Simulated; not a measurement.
**CuH3N2 (SMILES N=[NH+][CuH-]): density, localisation and related maps**

| atom | x (Å) | y (Å) | z (Å) |
| --- | --- | --- | --- |
| Cu | -0.9975 | -0.3828 | 0.6280 |
| N | 0.4754 | -0.0339 | -0.5325 |
| N | 1.5424 | -0.6549 | -0.6014 |
| H | 0.3840 | 0.7667 | -1.1861 |
| H | -2.2011 | -0.5974 | 1.5149 |
| H | 2.1667 | -0.2470 | -1.3224 |

Geometry: PBE0-D3(BJ)/def2-SVP.

All numbers below come from an electronic-structure code, the program, isolated molecule in a Gaussian basis; Kohn-Sham density functional theory, functional PBE0.

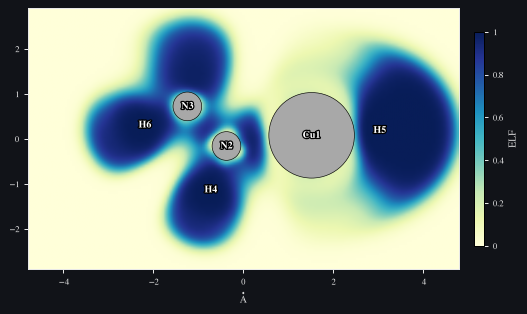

Figure 1. Electron localisation function on the molecular plane. Grey discs cover the atomic cores.

> Interpret the plot.

Atoms in the plane: Cu, N and H.
N–N (1.24 Å): the ELF peaks at about 0.90 between the atoms, as expected for localised, covalent bonding.
Cu–N (1.91 Å): the ELF peaks at about 0.95 in the valence shell of N, 0.6 Å from its nucleus, and is about 0.20 at the midpoint.
N–H (1.04 Å): the ELF climbs to about 1 towards the hydrogen, as it does in any bond to H: a covalent bond by its length.
Cu–H (1.51 Å): the ELF climbs to about 1 towards the hydrogen.
The ELF also peaks beside N3, away from the bonds: lone-pair regions.

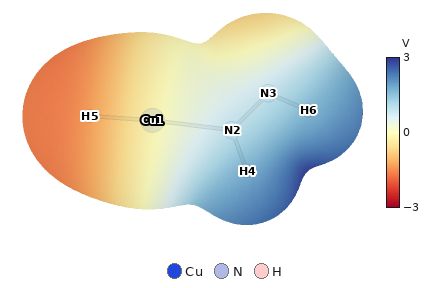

Figure 2. The electrostatic potential painted on the density surface at 0.001 e/bohr³, seen across its widest extent; the colour scale runs from red (negative) to blue (positive).

> Where is the surface potential most negative and most positive?

The most negative region (about −1.6 V) lies over H5, the most positive (about +2.8 V) over H4 and H6.

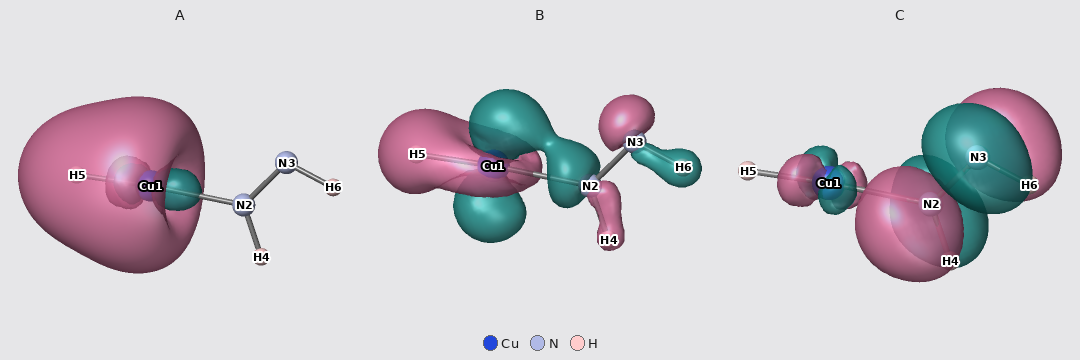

Figure 3. Three frontier orbitals at ±0.1 Å⁻³ᐟ² (teal and pink are the two phases), in no order.

> Which picture is the HOMO−1, the HOMO and the LUMO?

B is the HOMO−1 (−7.65 eV). Its weight (Hirshfeld) is mainly on Cu1 (85 %) and H5 (5 %). A is the HOMO (−6.16 eV). Its weight (Hirshfeld) is mainly on Cu1 (70 %) and H5 (25 %). C is the LUMO (−3.11 eV). Its weight (Hirshfeld) is mainly on N3 (45 %), N2 (35 %) and Cu1 (10 %); it changes sign across the molecular plane (π type); π-antibonding (a node) across N2–N3.

> What is the HOMO–LUMO gap?

3.05 eV between the orbital energies.

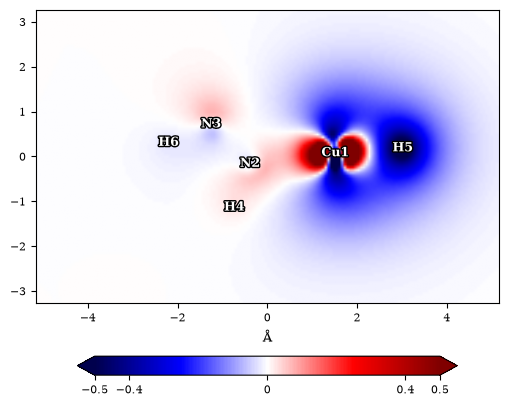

Figure 4. The HOMO on the molecular plane (values in Å⁻³ᐟ²; the overall sign is arbitrary).

> What is the character of this orbital?

By Hirshfeld shares it lies mainly on Cu1 (70 %) and H5 (25 %). Its energy is −6.16 eV.

The run behind this (6 atoms in its input) took 14 s (wall time) on one thread of AMD EPYC (Zen 3). Launch command: `dft run input.yaml --threads 1 --pin off --max-ram 2610MiB --events-out events.jsonl --progress --plain --runs-dir runs`. The host was shared, so the time is rough. The program was a development build.
